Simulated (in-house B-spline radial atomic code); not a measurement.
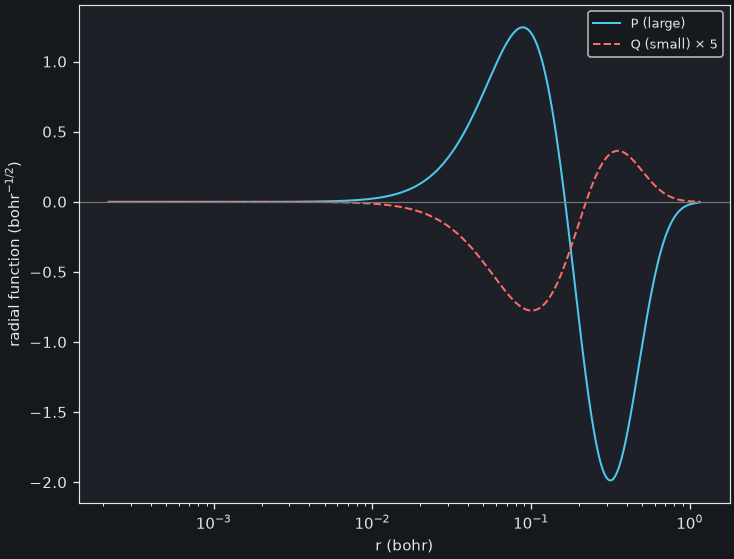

System: U⁴²⁺ (Z = 92, 50 electrons), configuration [Kr] 4d10 4f4 (open shells shared over both j by 2j + 1). All numbers are computed, not measured: Dirac-Coulomb PBE, spherical fractional occupations, Fermi nucleus, basis-set limit (an in-house B-spline radial code).

The plot shows the large and small radial components of the 4d5/2 spinor.

### Describe it and give its main numbers.

The spinor has κ = −3: the large component has l = 2 and 1 radial node (r = 0.164 bohr), the small one has l = 3. The small component carries 0.33 % of the norm; ⟨r⟩ = 0.330 bohr and the eigenvalue is −2258 eV.

The run behind this took 1.6 s (wall time) on one thread (processor not recorded).
